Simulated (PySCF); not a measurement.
**Run report: C₄H₃FOSi, geometry relaxation**

C₄H₃FOSi, SMILES C#C[SiH2]C(F)=C=O, computed with PBE0-D3(BJ)/def2-SVP geometry optimisation, gas phase (PySCF 2.14.0).

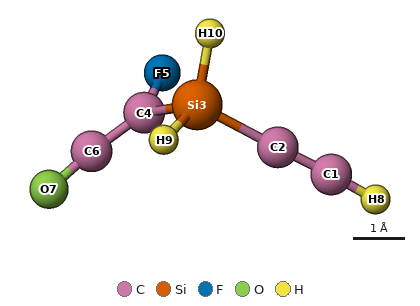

**Figure 1.** The structure as given in the input (ball-and-stick view, seen at a tilt; atoms are numbered from 1 in the order of the input).

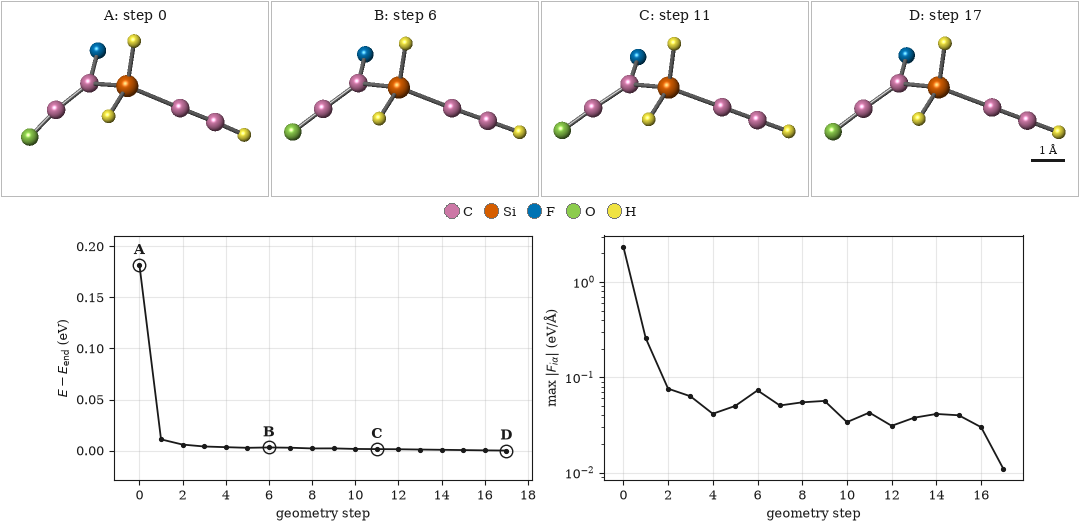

**Figure 2.** Frames of the relaxation (ball-and-stick view, seen at a tilt) above the curves, on which the letters mark them (steps are counted from 0).

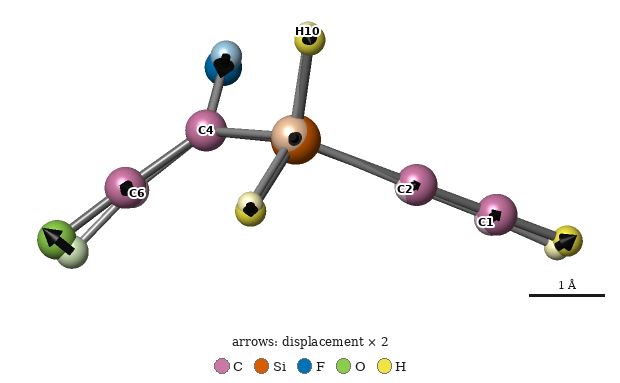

**Figure 3.** Start (faint) and end (solid) with the displacements as black arrows, magnified 2 times (ball-and-stick view, seen at a tilt). The two geometries are laid on each other by the best rigid fit. O7 moves most after the best rigid fit: 0.26 Å. Largest moves by element: O 0.26 Å, F 0.21 Å, H 0.17 Å, C 0.12 Å, Si 0.10 Å. Among the contacts that change: Si3–H9 1.435 → 1.491 Å, C2–Si3 1.864 → 1.830 Å, C1–H8 1.046 → 1.076 Å, C4–C6 1.301 → 1.330 Å. Among the angles that change: C4–C6–O7 167.0° → 175.5°, H9–Si3–H10 116.5° → 111.1°, C2–Si3–C4 105.3° → 110.7°. Over 17 geometry steps the energy falls by 0.182 eV. Largest force component: 2.4 eV/Å at the start, 0.011 eV/Å at the end. (Atoms are counted from 1 in the order of the input.)

The input and output of the run follow.

### The input
```
{"job": {"xc": "PBE0", "basis": "def2-SVP", "d3": "d3bj", "grid": 1, "shake": 0.01, "kind": "geom"}, "charge": 0, "multiplicity": 1}
C      2.513260    -0.751430     0.825640
C      1.396950    -0.765770     0.311760
Si    -0.308450    -0.799910    -0.440200
C     -1.181040     0.729200     0.237890
F     -1.558510     0.669960     1.547930
C     -1.459790     1.732610    -0.542580
O     -1.568940     2.490250    -1.412380
H      3.464370    -0.690890     1.255620
H     -0.221270    -0.664810    -1.866410
H     -1.026140    -1.970140     0.061680
```

The first line tells a small driver script what to run in PySCF; the rest is the geometry in Å.

Command:
```bash
OMP_NUM_THREADS=1 python <driver script> task.json out
```

### What the program printed
```
step   0  E = -617.84287659  max force = 0.045739
step   1  E = -617.84914734  max force = 0.005017
step   2  E = -617.84933494  max force = 0.001479
step   3  E = -617.84940398  max force = 0.001231
step   4  E = -617.84942827  max force = 0.000807
step   5  E = -617.84945147  max force = 0.000974
step   6  E = -617.84943828  max force = 0.001420
step   7  E = -617.84944821  max force = 0.000987
step   8  E = -617.84947382  max force = 0.001063
step   9  E = -617.84947185  max force = 0.001100
step  10  E = -617.84949192  max force = 0.000659
step  11  E = -617.84949795  max force = 0.000831
step  12  E = -617.84950279  max force = 0.000603
step  13  E = -617.84951316  max force = 0.000733
step  14  E = -617.84952271  max force = 0.000804
step  15  E = -617.84953277  max force = 0.000778
step  16  E = -617.84954315  max force = 0.000583
step  17  E = -617.84955033  max force = 0.000212
optimisation converged
```

### Trajectory as extended XYZ (Å, eV, eV/Å), 18 frames, from step=0 to step=17
```
10
Properties=species:S:1:pos:R:3:forces:R:3 step=0 energy=-16812.36101
C     2.5133   -0.7514    0.8256   -2.3520   0.0461  -1.1053
C     1.3969   -0.7658    0.3118    0.6393  -0.2759   0.2000
Si   -0.3085   -0.7999   -0.4402    0.8488   0.9491   1.5560
C    -1.1810    0.7292    0.2379   -0.0690  -1.5905   1.5187
F    -1.5585    0.6700    1.5479    0.1403   0.1800  -0.4549
C    -1.4598    1.7326   -0.5426    0.0902   0.5290  -1.0024
O    -1.5689    2.4903   -1.4124   -0.2600   0.6372  -0.2037
H     3.4644   -0.6909    1.2556    1.2126   0.0146   0.5652
H    -0.2213   -0.6648   -1.8664    0.0029  -0.0299  -1.0803
H    -1.0261   -1.9701    0.0617   -0.2533  -0.4597   0.0068
10
Properties=species:S:1:pos:R:3:forces:R:3 step=1 energy=-16812.53165
C     2.5688   -0.7866    0.7914    0.0152   0.0195   0.0865
C     1.4361   -0.8178    0.3460   -0.0989   0.1326  -0.0548
Si   -0.2657   -0.7644   -0.3533    0.2580  -0.1063   0.0937
C    -1.2340    0.7134    0.2341   -0.0837   0.0635   0.0637
F    -1.6818    0.7714    1.5099    0.0383  -0.0354   0.0031
C    -1.5043    1.7136   -0.6002    0.1215  -0.0265  -0.0470
O    -1.6791    2.5357   -1.3998   -0.0641   0.0430  -0.0158
H     3.5632   -0.7447    1.2078   -0.0895  -0.0467  -0.0711
H    -0.1709   -0.6506   -1.8354   -0.0487  -0.0023  -0.0139
H    -0.9807   -1.9944    0.0784   -0.0481  -0.0413  -0.0443
10
Properties=species:S:1:pos:R:3:forces:R:3 step=2 energy=-16812.53676
C     2.5597   -0.7759    0.7984   -0.0116  -0.0100   0.0472
C     1.4301   -0.8048    0.3472   -0.0091   0.0761  -0.0216
Si   -0.2619   -0.7694   -0.3548    0.0478  -0.0494   0.0032
C    -1.2276    0.7124    0.2314   -0.0472   0.0178   0.0103
F    -1.6574    0.7643    1.5134    0.0077   0.0249  -0.0076
C    -1.4987    1.7141   -0.6020    0.0606  -0.0402   0.0383
O    -1.6852    2.5384   -1.3972   -0.0327   0.0146  -0.0102
H     3.5530   -0.7474    1.2111    0.0086  -0.0178  -0.0153
H    -0.1787   -0.6538   -1.8379   -0.0160  -0.0130  -0.0109
H    -0.9814   -2.0024    0.0695   -0.0083  -0.0029  -0.0334
10
Properties=species:S:1:pos:R:3:forces:R:3 step=3 energy=-16812.53863
C     2.5560   -0.7700    0.8074   -0.0243  -0.0315   0.0102
C     1.4297   -0.7906    0.3478    0.0393   0.0292  -0.0064
Si   -0.2570   -0.7700   -0.3596   -0.0633   0.0029   0.0050
C    -1.2261    0.7101    0.2334   -0.0114  -0.0123  -0.0157
F    -1.6417    0.7753    1.5192    0.0118  -0.0029   0.0085
C    -1.5001    1.7093   -0.6009    0.0050   0.0112  -0.0062
O    -1.7005    2.5316   -1.3954   -0.0089  -0.0068   0.0049
H     3.5495   -0.7591    1.2184    0.0318   0.0062   0.0104
H    -0.1830   -0.6525   -1.8437    0.0051   0.0023   0.0033
H    -0.9753   -2.0086    0.0524    0.0149   0.0017  -0.0141
10
Properties=species:S:1:pos:R:3:forces:R:3 step=4 energy=-16812.53929
C     2.5575   -0.7715    0.8133   -0.0088  -0.0322   0.0016
C     1.4333   -0.7828    0.3480    0.0202   0.0156  -0.0081
Si   -0.2536   -0.7660   -0.3623   -0.0415   0.0162  -0.0009
C    -1.2265    0.7110    0.2327    0.0118  -0.0261  -0.0141
F    -1.6270    0.7785    1.5231    0.0017   0.0075   0.0066
C    -1.5100    1.7074   -0.6017   -0.0191   0.0143  -0.0022
O    -1.7246    2.5265   -1.3959    0.0014  -0.0146   0.0098
H     3.5511   -0.7711    1.2257    0.0088   0.0126   0.0065
H    -0.1822   -0.6464   -1.8463    0.0137   0.0077   0.0016
H    -0.9662   -2.0098    0.0422    0.0117  -0.0009  -0.0008
10
Properties=species:S:1:pos:R:3:forces:R:3 step=5 energy=-16812.53993
C     2.5632   -0.7782    0.8224    0.0173  -0.0206  -0.0099
C     1.4438   -0.7675    0.3454   -0.0125  -0.0026  -0.0058
Si   -0.2433   -0.7536   -0.3685    0.0032   0.0095  -0.0027
C    -1.2267    0.7122    0.2350    0.0338  -0.0145   0.0020
F    -1.5982    0.7892    1.5337   -0.0015   0.0039   0.0047
C    -1.5394    1.6984   -0.6012   -0.0501   0.0068  -0.0129
O    -1.7883    2.5058   -1.3972    0.0139  -0.0132   0.0136
H     3.5552   -0.7965    1.2400   -0.0187   0.0177   0.0006
H    -0.1737   -0.6240   -1.8517    0.0145   0.0178  -0.0007
H    -0.9407   -2.0101    0.0211    0.0000  -0.0048   0.0111
10
Properties=species:S:1:pos:R:3:forces:R:3 step=6 energy=-16812.53957
C     2.5743   -0.7864    0.8289    0.0334   0.0050  -0.0213
C     1.4618   -0.7465    0.3374   -0.0421  -0.0240   0.0033
Si   -0.2258   -0.7344   -0.3780    0.0462  -0.0059  -0.0095
C    -1.2237    0.7130    0.2422    0.0449   0.0185   0.0243
F    -1.5513    0.8032    1.5521    0.0030  -0.0008  -0.0018
C    -1.5901    1.6787   -0.5965   -0.0730  -0.0231  -0.0118
O    -1.8939    2.4645   -1.3946    0.0305   0.0013   0.0121
H     3.5623   -0.8252    1.2558   -0.0370   0.0171  -0.0062
H    -0.1601   -0.5829   -1.8595    0.0072   0.0191  -0.0026
H    -0.9017   -2.0084   -0.0088   -0.0130  -0.0073   0.0134
10
Properties=species:S:1:pos:R:3:forces:R:3 step=7 energy=-16812.53984
C     2.5786   -0.7864    0.8231    0.0272   0.0222  -0.0179
C     1.4675   -0.7423    0.3290   -0.0370  -0.0307   0.0087
Si   -0.2209   -0.7298   -0.3832    0.0443  -0.0136  -0.0111
C    -1.2193    0.7111    0.2493    0.0316   0.0359   0.0308
F    -1.5265    0.8053    1.5638    0.0060  -0.0047  -0.0043
C    -1.6104    1.6679   -0.5885   -0.0507  -0.0356  -0.0010
O    -1.9322    2.4468   -1.3861    0.0202   0.0139   0.0008
H     3.5644   -0.8231    1.2546   -0.0280   0.0080  -0.0083
H    -0.1588   -0.5647   -1.8634   -0.0010   0.0102  -0.0019
H    -0.8906   -2.0091   -0.0197   -0.0126  -0.0057   0.0041
10
Properties=species:S:1:pos:R:3:forces:R:3 step=8 energy=-16812.54053
C     2.5845   -0.7778    0.7934   -0.0133   0.0547  -0.0011
C     1.4709   -0.7479    0.3041    0.0081  -0.0348   0.0157
Si   -0.2204   -0.7324   -0.3936   -0.0009  -0.0117  -0.0051
C    -1.2041    0.7040    0.2704   -0.0158   0.0420   0.0248
F    -1.4741    0.7979    1.5928    0.0088  -0.0085  -0.0044
C    -1.6368    1.6491   -0.5602    0.0375  -0.0310   0.0201
O    -1.9762    2.4246   -1.3534   -0.0278   0.0232  -0.0194
H     3.5669   -0.7878    1.2308    0.0218  -0.0200  -0.0073
H    -0.1709   -0.5388   -1.8712   -0.0179  -0.0172   0.0010
H    -0.8881   -2.0153   -0.0342   -0.0005   0.0033  -0.0243
10
Properties=species:S:1:pos:R:3:forces:R:3 step=9 energy=-16812.54048
C     2.5910   -0.7724    0.7759   -0.0172   0.0566   0.0008
C     1.4767   -0.7457    0.2882    0.0123  -0.0405   0.0131
Si   -0.2173   -0.7301   -0.4014   -0.0139   0.0080   0.0017
C    -1.1925    0.7026    0.2853   -0.0209   0.0177   0.0131
F    -1.4294    0.7984    1.6137    0.0098  -0.0056  -0.0072
C    -1.6605    1.6362   -0.5389    0.0404  -0.0124   0.0177
O    -2.0282    2.4041   -1.3272   -0.0209   0.0160  -0.0138
H     3.5734   -0.7784    1.2132    0.0267  -0.0230  -0.0072
H    -0.1811   -0.5208   -1.8773   -0.0167  -0.0203   0.0019
H    -0.8803   -2.0184   -0.0525    0.0004   0.0035  -0.0201
10
Properties=species:S:1:pos:R:3:forces:R:3 step=10 energy=-16812.54103
C     2.5913   -0.7659    0.7632   -0.0092   0.0339   0.0022
C     1.4737   -0.7520    0.2827    0.0111  -0.0300   0.0025
Si   -0.2226   -0.7353   -0.4020   -0.0185   0.0233   0.0080
C    -1.1874    0.7020    0.2923   -0.0167  -0.0138  -0.0072
F    -1.4177    0.7929    1.6218    0.0076   0.0039   0.0034
C    -1.6556    1.6391   -0.5274    0.0268   0.0144   0.0034
O    -2.0236    2.4112   -1.3118   -0.0103  -0.0059   0.0031
H     3.5773   -0.7669    1.1931    0.0158  -0.0155  -0.0081
H    -0.1938   -0.5276   -1.8781   -0.0084  -0.0116   0.0003
H    -0.8898   -2.0217   -0.0550    0.0018   0.0014  -0.0075
10
Properties=species:S:1:pos:R:3:forces:R:3 step=11 energy=-16812.54119
C     2.5941   -0.7578    0.7321    0.0039  -0.0081   0.0009
C     1.4700   -0.7629    0.2666    0.0022  -0.0033  -0.0132
Si   -0.2327   -0.7411   -0.4034   -0.0072   0.0175   0.0118
C    -1.1778    0.7002    0.3101   -0.0114  -0.0377  -0.0204
F    -1.3833    0.7881    1.6435    0.0025   0.0103   0.0109
C    -1.6528    1.6424   -0.4993    0.0070   0.0427  -0.0113
O    -2.0287    2.4196   -1.2753    0.0018  -0.0230   0.0147
H     3.5874   -0.7541    1.1459   -0.0021  -0.0013  -0.0071
H    -0.2213   -0.5321   -1.8795    0.0019   0.0044   0.0005
H    -0.9032   -2.0267   -0.0617    0.0014  -0.0014   0.0132
10
Properties=species:S:1:pos:R:3:forces:R:3 step=12 energy=-16812.54132
C     2.5954   -0.7598    0.7166    0.0046  -0.0236  -0.0015
C     1.4679   -0.7693    0.2597   -0.0006   0.0132  -0.0140
Si   -0.2388   -0.7427   -0.4011   -0.0003   0.0042   0.0083
C    -1.1769    0.7005    0.3169   -0.0067  -0.0283  -0.0150
F    -1.3766    0.7880    1.6512    0.0008   0.0094   0.0092
C    -1.6467    1.6484   -0.4890    0.0042   0.0310  -0.0086
O    -2.0207    2.4290   -1.2624    0.0014  -0.0171   0.0106
H     3.5925   -0.7568    1.1215   -0.0061   0.0038  -0.0056
H    -0.2337   -0.5346   -1.8773    0.0023   0.0075   0.0006
H    -0.9107   -2.0270   -0.0572    0.0003  -0.0001   0.0159
10
Properties=species:S:1:pos:R:3:forces:R:3 step=13 energy=-16812.54160
C     2.5997   -0.7711    0.6836    0.0051  -0.0377  -0.0041
C     1.4657   -0.7799    0.2430   -0.0039   0.0357  -0.0085
Si   -0.2492   -0.7425   -0.3961    0.0067  -0.0209  -0.0026
C    -1.1752    0.7027    0.3310    0.0024   0.0052   0.0048
F    -1.3612    0.7925    1.6675   -0.0018   0.0024   0.0011
C    -1.6385    1.6596   -0.4684    0.0009  -0.0046   0.0003
O    -2.0127    2.4440   -1.2373   -0.0001   0.0041  -0.0026
H     3.6030   -0.7730    1.0727   -0.0059   0.0085  -0.0025
H    -0.2580   -0.5323   -1.8721   -0.0015   0.0048   0.0016
H    -0.9218   -2.0245   -0.0450   -0.0020   0.0025   0.0125
10
Properties=species:S:1:pos:R:3:forces:R:3 step=14 energy=-16812.54186
C     2.6037   -0.7861    0.6550   -0.0015  -0.0354  -0.0058
C     1.4644   -0.7875    0.2281   -0.0003   0.0413  -0.0001
Si   -0.2576   -0.7409   -0.3907    0.0058  -0.0291  -0.0080
C    -1.1736    0.7069    0.3425    0.0094   0.0296   0.0181
F    -1.3522    0.7984    1.6801   -0.0016  -0.0038  -0.0055
C    -1.6304    1.6704   -0.4530   -0.0027  -0.0302   0.0061
O    -2.0036    2.4579   -1.2191    0.0001   0.0182  -0.0108
H     3.6115   -0.7941    1.0318   -0.0006   0.0078  -0.0008
H    -0.2791   -0.5294   -1.8664   -0.0060  -0.0019   0.0020
H    -0.9313   -2.0198   -0.0294   -0.0027   0.0036   0.0048
10
Properties=species:S:1:pos:R:3:forces:R:3 step=15 energy=-16812.54214
C     2.6085   -0.8060    0.6186   -0.0039  -0.0230  -0.0035
C     1.4631   -0.7950    0.2084    0.0020   0.0337   0.0056
Si   -0.2674   -0.7387   -0.3845    0.0000  -0.0234  -0.0083
C    -1.1688    0.7137    0.3575    0.0145   0.0400   0.0218
F    -1.3380    0.8062    1.6964   -0.0010  -0.0075  -0.0092
C    -1.6219    1.6827   -0.4337   -0.0081  -0.0395   0.0080
O    -1.9951    2.4736   -1.1962    0.0027   0.0220  -0.0132
H     3.6212   -0.8216    0.9814    0.0050   0.0039  -0.0006
H    -0.3073   -0.5266   -1.8598   -0.0087  -0.0089   0.0020
H    -0.9426   -2.0127   -0.0093   -0.0024   0.0026  -0.0026
10
Properties=species:S:1:pos:R:3:forces:R:3 step=16 energy=-16812.54242
C     2.6122   -0.8244    0.5870   -0.0041  -0.0071  -0.0009
C     1.4618   -0.7999    0.1917    0.0026   0.0166   0.0066
Si   -0.2761   -0.7366   -0.3784   -0.0045  -0.0090  -0.0038
C    -1.1629    0.7218    0.3704    0.0147   0.0300   0.0141
F    -1.3262    0.8134    1.7100    0.0005  -0.0055  -0.0075
C    -1.6138    1.6940   -0.4181   -0.0118  -0.0288   0.0059
O    -1.9855    2.4881   -1.1781    0.0052   0.0143  -0.0095
H     3.6291   -0.8476    0.9373    0.0064  -0.0003  -0.0016
H    -0.3339   -0.5278   -1.8536   -0.0075  -0.0108   0.0015
H    -0.9531   -2.0053    0.0107   -0.0013   0.0007  -0.0049
10
Properties=species:S:1:pos:R:3:forces:R:3 step=17 energy=-16812.54262
C     2.6159   -0.8440    0.5471   -0.0013   0.0063   0.0016
C     1.4595   -0.8061    0.1711    0.0017  -0.0023   0.0033
Si   -0.2872   -0.7347   -0.3708   -0.0050   0.0047   0.0019
C    -1.1531    0.7321    0.3870    0.0089   0.0072  -0.0002
F    -1.3061    0.8220    1.7277    0.0006   0.0002  -0.0008
C    -1.6049    1.7066   -0.3977   -0.0109  -0.0050   0.0003
O    -1.9754    2.5046   -1.1544    0.0052   0.0003  -0.0026
H     3.6384   -0.8756    0.8802    0.0042  -0.0031  -0.0025
H    -0.3689   -0.5324   -1.8458   -0.0031  -0.0074   0.0010
H    -0.9665   -1.9970    0.0346   -0.0002  -0.0009  -0.0021
```

### Summary

- outcome: converged
- total energy: −617.849550 hartree
- dipole moment: 1.33 D
- point group: C1
- hardware: 1 CPU thread, shared host
- wall time: 97 s
- peak memory: 0.5 GiB

Hardware used: one thread of Arm Neoverse V1. The machine was shared with other jobs.
